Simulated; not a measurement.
```cif
data_structure
_symmetry_space_group_name_H-M 'P 1'
_symmetry_Int_Tables_number 1
_cell_length_a 10.9273
_cell_length_b 6.3100
_cell_length_c 5.1187
_cell_angle_alpha 90.000
_cell_angle_beta 90.033
_cell_angle_gamma 90.000
_cell_volume 352.94
loop_
_atom_site_label
_atom_site_type_symbol
_atom_site_fract_x
_atom_site_fract_y
_atom_site_fract_z
_atom_site_occupancy
Al1 Al 0.08404 0.25121 0.00217 1
Al2 Al 0.58404 0.75121 0.00217 1
Al3 Al 0.08404 0.74879 0.00217 1
Al4 Al 0.58404 0.24879 0.00217 1
Ga1 Ga 0.33306 0.00000 0.00149 1
Ga2 Ga 0.83306 0.50000 0.00149 1
Ga3 Ga 0.33224 0.50000 0.00118 1
Ga4 Ga 0.83224 0.00000 0.00118 1
Al5 Al 0.16581 0.50000 0.50170 1
Al6 Al 0.66581 0.00000 0.50170 1
Ga5 Ga 0.16554 0.00000 0.50093 1
Ga6 Ga 0.66554 0.50000 0.50093 1
Ga7 Ga 0.41767 0.25044 0.50105 1
Ga8 Ga 0.91767 0.75044 0.50105 1
Ga9 Ga 0.41767 0.74956 0.50105 1
Ga10 Ga 0.91767 0.24956 0.50105 1
N1 N 0.08540 0.25521 0.63030 1
N2 N 0.58540 0.75521 0.63030 1
N3 N 0.08540 0.74479 0.63030 1
N4 N 0.58540 0.24479 0.63030 1
N5 N 0.33311 0.00000 0.62142 1
N6 N 0.83311 0.50000 0.62142 1
N7 N 0.32980 0.50000 0.61931 1
N8 N 0.82980 0.00000 0.61931 1
N9 N 0.16304 0.50000 0.12884 1
N10 N 0.66304 0.00000 0.12884 1
N11 N 0.16297 0.00000 0.11800 1
N12 N 0.66297 0.50000 0.11800 1
N13 N 0.42012 0.25043 0.12003 1
N14 N 0.92012 0.75043 0.12003 1
N15 N 0.42012 0.74957 0.12003 1
N16 N 0.92012 0.24957 0.12003 1
```

Space group Cm; a generated structure, not necessarily the stable one.

These are results of DFT PBEsol, scalar-relativistic, plane waves, PAW, not measurements.

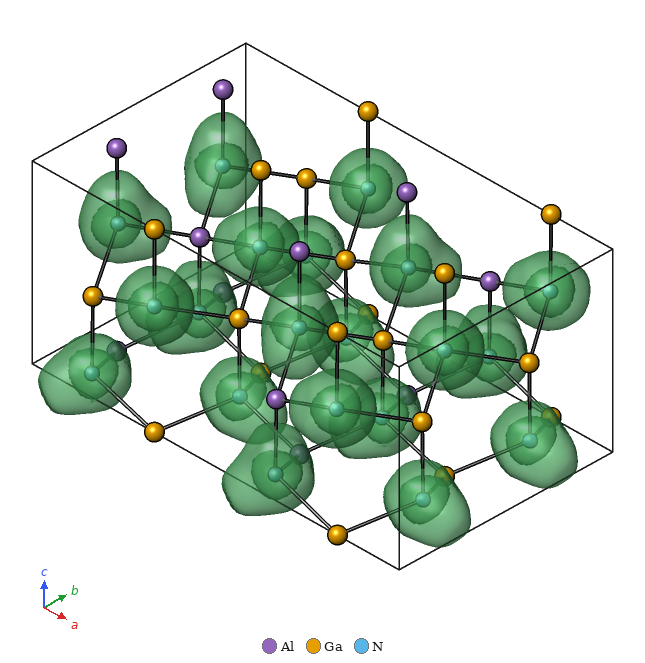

Al3Ga5N8. Isosurface of the electron localisation function at 0.75 (green), seen at an oblique angle. Only the valence region is drawn (cores and ρ < 0.01 e/Å³ removed). Sticks mark near contacts.

In a PAW calculation such maps are meaningful between the atoms, not at the nuclei.

**Identify the bonds, lone pairs and shells in this picture.**

At this value the surface marks out 14 regions on N in which the atom's valence shell and bonds are merged and two regions wrapped around N (the valence shell of each), counted in one cell of 32 atoms. Regions shared between cells count once.

Values along some short contacts:
Al–N (1.89 Å): the ELF peaks at about 0.90 between the atoms, as expected for a shared but strongly polarised pair. Ga–N (1.93 Å): the ELF peaks at about 0.85 in the valence shell of N, 0.7 Å from its nucleus, and is about 0.50 at the midpoint.

The run behind this (16 atoms in its input) took 7.4 s of wall time on 4 threads of Intel Xeon 6975P-C (Granite Rapids), with a peak memory of 0.76 GiB. Launch command: `dft run input.yaml --threads 4 --pin off --max-ram 10240MiB --backend cpu --events-out ev --progress --plain --runs-dir out`. The host was shared, so the time is rough. The program was a development build.
